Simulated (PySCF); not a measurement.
## Geometry relaxation, with input and output: CH5F3GeOSi2

The run: geometry relaxation of CH5F3GeOSi2, multiplicity 3, SMILES F[Si](F)(F)[O][Ge][CH2][SiH3]. Method and program: PBE0-D3(BJ)/def2-SVP geometry optimisation, gas phase (PySCF 2.14.0).

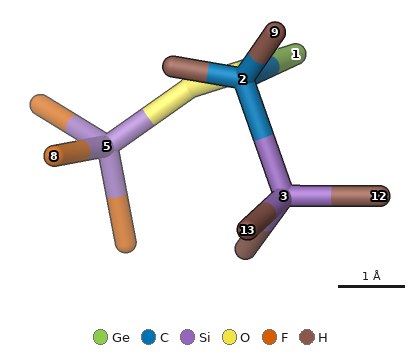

The structure as given in the input (stick view, seen at a tilt; atoms are numbered from 1 in the order of the input). Sticks mark near contacts.

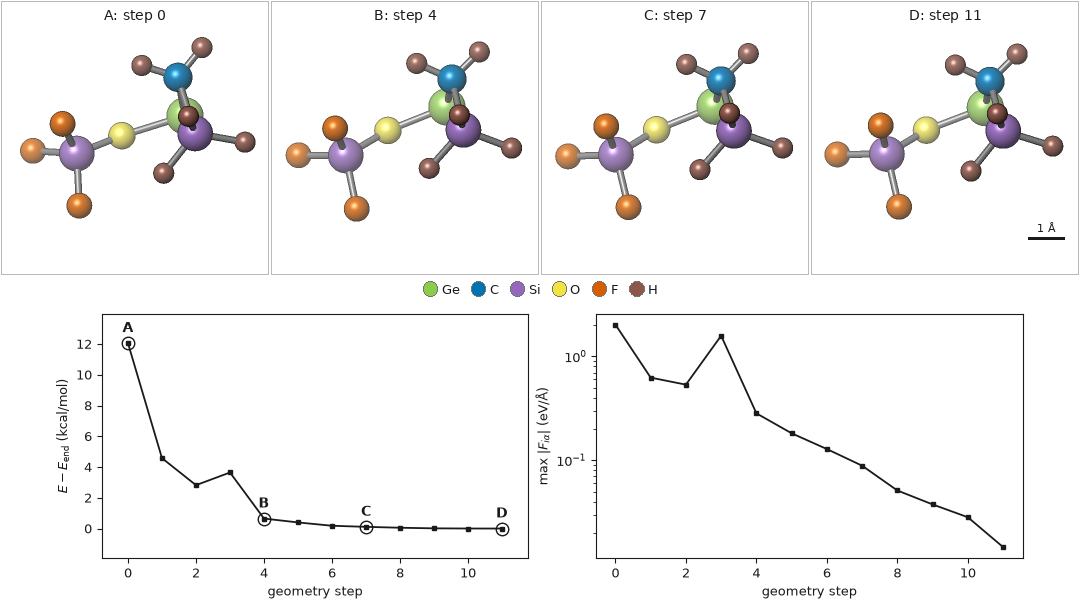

Frames of the relaxation (ball-and-stick view, seen at a tilt) above the curves, on which the letters mark them (steps are counted from 0).

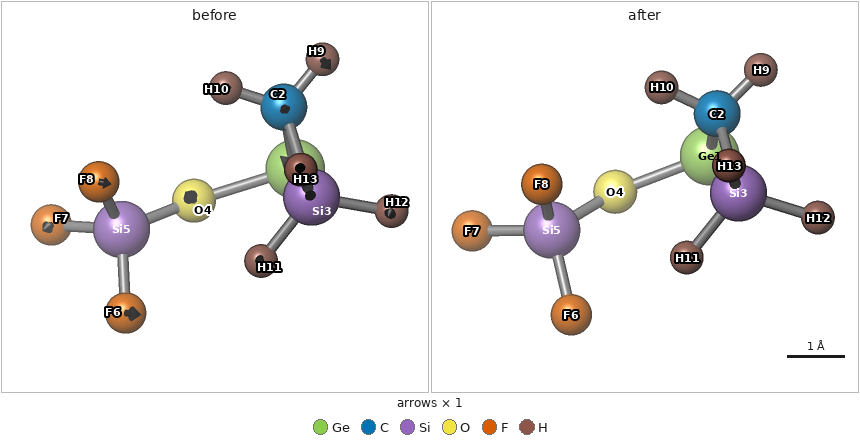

Before (left) and after (right) the relaxation, at one scale (ball-and-stick view, seen at a tilt). The black arrows give the displacements, at true length. The largest moves after the best rigid fit, 0.37 Å, are those of Ge1 and O4. By element the largest moves are Ge 0.37 Å, O 0.36 Å, F 0.33 Å, H 0.26 Å, Si 0.20 Å, C 0.18 Å. Among the contacts that change: Ge1–C2 2.260 → 2.020 Å, Ge1–O4 1.886 → 1.817 Å, O4–Si5 1.554 → 1.605 Å, Si3–H11 1.458 → 1.490 Å. Among the angles that change: Ge1–C2–Si3 88.7° → 109.1°, Ge1–O4–Si5 152.4° → 135.7°, C2–Ge1–O4 93.6° → 109.1°. The energy falls by 12.1 kcal/mol in 11 geometry steps. The largest force component goes from 2 to 0.015 eV/Å. (Atoms are counted from 1 in the order of the input.)

These pictures come from the run below.

The input:
```
{"job": {"xc": "PBE0", "basis": "def2-SVP", "d3": "d3bj", "grid": 2, "kind": "geom", "shake": 0.01}, "charge": 0, "multiplicity": 3}
Ge     0.433201    -1.291952     1.567705
C     -1.424851    -0.165893     0.945213
Si    -1.365409    -1.075714    -0.725022
O      1.602416     0.023529     0.891218
Si     2.017171     1.087465    -0.163396
F      2.476777     0.497528    -1.546073
F      3.231414     1.967849     0.380147
F      0.866204     2.110869    -0.519608
H     -2.209453    -0.399328     1.667347
H     -1.169250     0.887587     0.976954
H     -0.179746    -0.834668    -1.538647
H     -1.751118    -2.467476    -0.525841
H     -2.517147    -0.357169    -1.402595
```

The first line tells a small driver script what to run in PySCF; the rest is the geometry in Å.

Command:
```bash
OMP_NUM_THREADS=1 python <driver script> task.json out
```

The program's output:
```
step   0  E = -3070.34064788  max force = 0.039365
step   1  E = -3070.35255954  max force = 0.012163
step   2  E = -3070.35535971  max force = 0.010404
step   3  E = -3070.35404543  max force = 0.030770
step   4  E = -3070.35882007  max force = 0.005512
step   5  E = -3070.35922200  max force = 0.003540
step   6  E = -3070.35956547  max force = 0.002496
step   7  E = -3070.35967852  max force = 0.001724
step   8  E = -3070.35977021  max force = 0.000996
step   9  E = -3070.35983448  max force = 0.000732
step  10  E = -3070.35985090  max force = 0.000551
step  11  E = -3070.35985578  max force = 0.000284
optimisation converged
```

Trajectory as extended XYZ (Å, eV, eV/Å), 12 frames, from step=0 to step=11:
```
13
Properties=species:S:1:pos:R:3:forces:R:3 step=0 energy=-83548.22458
Ge    0.4332   -1.2919    1.5677    0.4230   1.1780  -0.2134
C    -1.4248   -0.1659    0.9452    0.4925  -0.8674  -0.3184
Si   -1.3654   -1.0757   -0.7250   -1.2776   1.0750   0.3573
O     1.6024    0.0235    0.8912   -1.1302  -2.0242   1.5646
Si    2.0172    1.0875   -0.1634    1.0482   1.1128  -0.0500
F     2.4768    0.4975   -1.5461    0.3560  -0.6113  -1.0645
F     3.2314    1.9679    0.3801    0.2203   0.1497   0.0687
F     0.8662    2.1109   -0.5196   -0.9877   0.5923  -0.1070
H    -2.2094   -0.3993    1.6674   -0.1681  -0.2666   0.0776
H    -1.1692    0.8876    0.9769    0.3985   0.4494   0.0410
H    -0.1797   -0.8347   -1.5387    0.5748   0.0084  -0.1534
H    -1.7511   -2.4675   -0.5258   -0.0230  -0.6170  -0.0098
H    -2.5171   -0.3572   -1.4026    0.0734  -0.1792  -0.1928
13
Properties=species:S:1:pos:R:3:forces:R:3 step=1 energy=-83548.54871
Ge    0.4764   -1.1816    1.6237   -0.6254   0.4360  -0.1241
C    -1.3987   -0.2039    0.9224    0.5222  -0.5716   0.1719
Si   -1.4845   -1.0397   -0.7660   -0.4607   0.4563   0.0838
O     1.6307    0.0493    0.9702    0.1929  -0.2253   0.2466
Si    2.0779    1.0975   -0.1363    0.0631   0.2820  -0.2032
F     2.5382    0.4251   -1.5109    0.0020  -0.0360  -0.0168
F     3.2881    2.0073    0.3705   -0.0083  -0.0071  -0.0232
F     0.8571    2.0780   -0.4944   -0.0115  -0.0130  -0.0049
H    -2.1577   -0.4738    1.6674   -0.0464   0.0000  -0.0125
H    -1.1169    0.8568    0.9747    0.0960  -0.0212   0.0266
H    -0.2516   -0.7597   -1.5392    0.1555  -0.1332  -0.0406
H    -1.8131   -2.4737   -0.5868    0.1305  -0.1655  -0.0283
H    -2.6359   -0.3991   -1.4880   -0.0100  -0.0013  -0.0752
13
Properties=species:S:1:pos:R:3:forces:R:3 step=2 energy=-83548.62491
Ge    0.4352   -1.1392    1.6504   -0.3749   0.4889  -0.2013
C    -1.3973   -0.2333    0.9561    0.5350  -0.5298   0.2193
Si   -1.4848   -0.9952   -0.7666   -0.3414   0.2701  -0.0553
O     1.6178    0.0715    0.9883    0.1449  -0.1747   0.2163
Si    2.0749    1.0828   -0.1560   -0.0482   0.0651  -0.1145
F     2.5548    0.3520   -1.4943    0.0073  -0.0215  -0.0048
F     3.2729    2.0227    0.3226   -0.0204  -0.0158  -0.0023
F     0.8492    2.0341   -0.5716    0.0115  -0.0032   0.0166
H    -2.1626   -0.5299    1.6853   -0.0666   0.0475  -0.0560
H    -1.1191    0.8261    1.0454   -0.0126   0.0191  -0.0003
H    -0.2275   -0.7101   -1.5113    0.0276  -0.0977   0.0100
H    -1.7738   -2.4507   -0.6418    0.0854  -0.0265  -0.0203
H    -2.6295   -0.3484   -1.4992    0.0525  -0.0215  -0.0073
13
Properties=species:S:1:pos:R:3:forces:R:3 step=3 energy=-83548.58915
Ge    0.3164   -0.9366    1.7274    1.5822  -0.6578   0.4394
C    -1.3502   -0.3308    1.0298   -0.9185   0.4194  -0.3541
Si   -1.5080   -0.8724   -0.7746    0.2455  -0.3073  -0.2248
O     1.6020    0.1636    1.0763    0.1587   0.1039   0.0136
Si    2.0786    1.0262   -0.1905   -0.2103  -0.2438   0.0516
F     2.5617    0.1148   -1.4136   -0.0144   0.0743   0.0400
F     3.2778    2.0124    0.1714    0.0075  -0.0157   0.0394
F     0.8599    1.9222   -0.7287    0.0338   0.0377  -0.0005
H    -2.1474   -0.6933    1.6926   -0.1242   0.1544  -0.0524
H    -1.1511    0.7398    1.1888   -0.4907   0.2003  -0.1370
H    -0.2233   -0.5811   -1.4852   -0.1379   0.0923   0.0418
H    -1.6536   -2.3638   -0.8003   -0.1522   0.1203   0.0533
H    -2.6526   -0.2183   -1.4860    0.0204   0.0219   0.0896
13
Properties=species:S:1:pos:R:3:forces:R:3 step=4 energy=-83548.71907
Ge    0.4055   -0.9951    1.7248   -0.0950   0.1373  -0.1834
C    -1.3840   -0.3012    0.9989    0.2834  -0.0889   0.0336
Si   -1.5254   -0.9288   -0.7786    0.1114  -0.1436  -0.0480
O     1.6589    0.1351    1.0590    0.0876  -0.0259   0.1032
Si    2.1083    1.0550   -0.1717   -0.1411  -0.0666  -0.0201
F     2.5494    0.2118   -1.4567   -0.0201   0.0235   0.0380
F     3.3303    2.0047    0.2136    0.0014  -0.0246   0.0189
F     0.8906    1.9962   -0.6297    0.0276  -0.0175   0.0028
H    -2.1793   -0.6382    1.6776   -0.0092   0.0444   0.0068
H    -1.1971    0.7782    1.1094   -0.1514   0.0454  -0.0167
H    -0.2567   -0.6379   -1.5101   -0.0568   0.0408   0.0082
H    -1.7113   -2.4115   -0.7401   -0.0671   0.0641   0.0000
H    -2.6791   -0.2856   -1.4889    0.0292   0.0118   0.0567
13
Properties=species:S:1:pos:R:3:forces:R:3 step=5 energy=-83548.73001
Ge    0.4012   -0.9792    1.7303   -0.0815   0.0693  -0.1010
C    -1.3669   -0.2956    0.9824    0.1820  -0.0523   0.0244
Si   -1.5125   -0.9497   -0.7844    0.0435  -0.0907  -0.0492
O     1.6721    0.1312    1.0761    0.1207   0.0023   0.0840
Si    2.0992    1.0603   -0.1547   -0.0900  -0.0288  -0.0076
F     2.4694    0.2276   -1.4676    0.0086   0.0000   0.0062
F     3.3618    1.9662    0.2034   -0.0185  -0.0159   0.0171
F     0.8932    2.0417   -0.5539    0.0103  -0.0150  -0.0089
H    -2.1704   -0.6146    1.6605   -0.0121   0.0197  -0.0046
H    -1.1983    0.7898    1.0659   -0.0990   0.0248  -0.0101
H    -0.2507   -0.6718   -1.5314   -0.0319   0.0307   0.0228
H    -1.7240   -2.4275   -0.7343   -0.0385   0.0448   0.0081
H    -2.6641   -0.2957   -1.4850    0.0066   0.0112   0.0189
13
Properties=species:S:1:pos:R:3:forces:R:3 step=6 energy=-83548.73936
Ge    0.4096   -0.9483    1.7354   -0.0448  -0.0822   0.0475
C    -1.3383   -0.3110    0.9764   -0.0822   0.0760  -0.0324
Si   -1.5104   -0.9365   -0.7974   -0.0349   0.0234  -0.0312
O     1.7029    0.1545    1.1319    0.1283   0.0363   0.0910
Si    2.1066    1.0417   -0.1360    0.0111  -0.0016  -0.0806
F     2.5325    0.1629   -1.3998   -0.0123   0.0039  -0.0308
F     3.3287    2.0062    0.2049    0.0085   0.0361   0.0060
F     0.8719    1.9529   -0.6037    0.0000   0.0035   0.0153
H    -2.1478   -0.6436    1.6414    0.0039  -0.0439   0.0034
H    -1.2469    0.7860    1.0455    0.0230  -0.0162   0.0187
H    -0.2793   -0.6173   -1.5743    0.0109  -0.0221   0.0142
H    -1.7359   -2.4097   -0.7874    0.0070  -0.0156   0.0135
H    -2.6833   -0.2551   -1.4296   -0.0186   0.0025  -0.0346
13
Properties=species:S:1:pos:R:3:forces:R:3 step=7 energy=-83548.74243
Ge    0.4092   -0.9451    1.7347   -0.0032  -0.0244  -0.0011
C    -1.3363   -0.3075    0.9636   -0.0887   0.0694  -0.0486
Si   -1.5171   -0.9486   -0.8057   -0.0073   0.0140  -0.0016
O     1.7215    0.1497    1.1414    0.0688  -0.0133   0.0755
Si    2.1113    1.0502   -0.1231   -0.0136   0.0035  -0.0294
F     2.4951    0.1886   -1.4125    0.0055  -0.0001  -0.0039
F     3.3509    1.9969    0.2061    0.0051   0.0096   0.0019
F     0.8780    1.9846   -0.5463   -0.0175   0.0012  -0.0105
H    -2.1488   -0.6327    1.6292    0.0180  -0.0342   0.0132
H    -1.2400    0.7893    1.0265    0.0210  -0.0074   0.0129
H    -0.2784   -0.6554   -1.5798    0.0143  -0.0045  -0.0025
H    -1.7527   -2.4203   -0.7724   -0.0030  -0.0101   0.0041
H    -2.6826   -0.2670   -1.4542    0.0007  -0.0036  -0.0099
13
Properties=species:S:1:pos:R:3:forces:R:3 step=8 energy=-83548.74493
Ge    0.4085   -0.9513    1.7329   -0.0163   0.0061  -0.0354
C    -1.3355   -0.3014    0.9523   -0.0499   0.0354  -0.0216
Si   -1.5142   -0.9415   -0.8191    0.0133   0.0111   0.0275
O     1.7372    0.1422    1.1629    0.0439  -0.0250   0.0512
Si    2.1082    1.0443   -0.1079   -0.0209   0.0056  -0.0054
F     2.4901    0.1868   -1.4007    0.0157  -0.0027   0.0099
F     3.3369    2.0100    0.2090   -0.0066  -0.0086  -0.0018
F     0.8582    1.9605   -0.5227   -0.0177   0.0114  -0.0152
H    -2.1471   -0.6314    1.6172    0.0182  -0.0187   0.0033
H    -1.2331    0.7939    1.0254    0.0119  -0.0046  -0.0008
H    -0.2664   -0.6639   -1.5842    0.0061  -0.0040  -0.0096
H    -1.7625   -2.4113   -0.7781   -0.0045  -0.0042  -0.0035
H    -2.6701   -0.2543   -1.4795    0.0068  -0.0017   0.0014
13
Properties=species:S:1:pos:R:3:forces:R:3 step=9 energy=-83548.74668
Ge    0.4053   -0.9649    1.7185   -0.0021   0.0160  -0.0358
C    -1.3293   -0.2909    0.9271   -0.0135  -0.0065   0.0224
Si   -1.5112   -0.9282   -0.8451    0.0166   0.0100   0.0376
O     1.7658    0.1281    1.2088   -0.0137  -0.0267   0.0013
Si    2.1041    1.0329   -0.0724    0.0017   0.0094   0.0125
F     2.5106    0.1813   -1.3617    0.0081  -0.0066   0.0210
F     3.2991    2.0437    0.2335   -0.0188  -0.0123  -0.0052
F     0.8222    1.9031   -0.4918   -0.0060   0.0198  -0.0104
H    -2.1392   -0.6278    1.5910    0.0066   0.0024  -0.0072
H    -1.2199    0.8023    1.0144    0.0068  -0.0014  -0.0171
H    -0.2541   -0.6834   -1.6057    0.0055  -0.0043  -0.0123
H    -1.7935   -2.3921   -0.7946    0.0020  -0.0009  -0.0105
H    -2.6497   -0.2216   -1.5147    0.0067   0.0011   0.0036
13
Properties=species:S:1:pos:R:3:forces:R:3 step=10 energy=-83548.74712
Ge    0.4011   -0.9735    1.7139   -0.0022   0.0084  -0.0197
C    -1.3303   -0.2899    0.9244    0.0039  -0.0161   0.0283
Si   -1.5053   -0.9239   -0.8485    0.0056   0.0049   0.0116
O     1.7614    0.1235    1.2139   -0.0101  -0.0064  -0.0052
Si    2.0988    1.0307   -0.0661    0.0032   0.0036   0.0054
F     2.5182    0.1793   -1.3511    0.0016  -0.0052   0.0107
F     3.2854    2.0498    0.2437   -0.0098  -0.0032   0.0008
F     0.8145    1.8941   -0.4939    0.0001   0.0080   0.0004
H    -2.1414   -0.6272    1.5863   -0.0023   0.0068  -0.0078
H    -1.2154    0.8024    1.0144    0.0012   0.0010  -0.0131
H    -0.2445   -0.6844   -1.6052    0.0018  -0.0036  -0.0037
H    -1.7946   -2.3867   -0.8024    0.0031  -0.0002  -0.0068
H    -2.6378   -0.2115   -1.5219    0.0040   0.0020  -0.0007
13
Properties=species:S:1:pos:R:3:forces:R:3 step=11 energy=-83548.74726
Ge    0.3945   -0.9831    1.7097    0.0024  -0.0048   0.0058
C    -1.3309   -0.2910    0.9197    0.0020  -0.0137   0.0122
Si   -1.4963   -0.9215   -0.8545   -0.0055  -0.0005  -0.0146
O     1.7543    0.1183    1.2211   -0.0039   0.0116  -0.0040
Si    2.0914    1.0306   -0.0553    0.0040  -0.0032   0.0000
F     2.5204    0.1806   -1.3380   -0.0015   0.0006  -0.0023
F     3.2713    2.0550    0.2602    0.0032   0.0051   0.0045
F     0.8061    1.8909   -0.4876    0.0033  -0.0041   0.0052
H    -2.1470   -0.6252    1.5766   -0.0067   0.0064  -0.0023
H    -1.2107    0.8007    1.0089   -0.0004   0.0016  -0.0028
H    -0.2292   -0.6900   -1.6037   -0.0001  -0.0001   0.0037
H    -1.7949   -2.3826   -0.8154    0.0020   0.0000  -0.0014
H    -2.6190   -0.2001   -1.5344    0.0013   0.0012  -0.0038
```

Key numbers:

```json
{"quantity": "outcome", "value": "converged"}
{"quantity": "total energy", "value": "−3070.359856 hartree"}
{"quantity": "⟨S²⟩", "value": "2.004"}
{"quantity": "dipole moment", "value": "3.39 D"}
{"quantity": "point group", "value": "C1"}
{"quantity": "hardware", "value": "1 CPU thread, shared host"}
{"quantity": "wall time", "value": "4.2 min"}
{"quantity": "peak memory", "value": "0.88 GiB"}
```

Hardware: one thread of AMD EPYC 9R45. The machine was shared with other jobs.
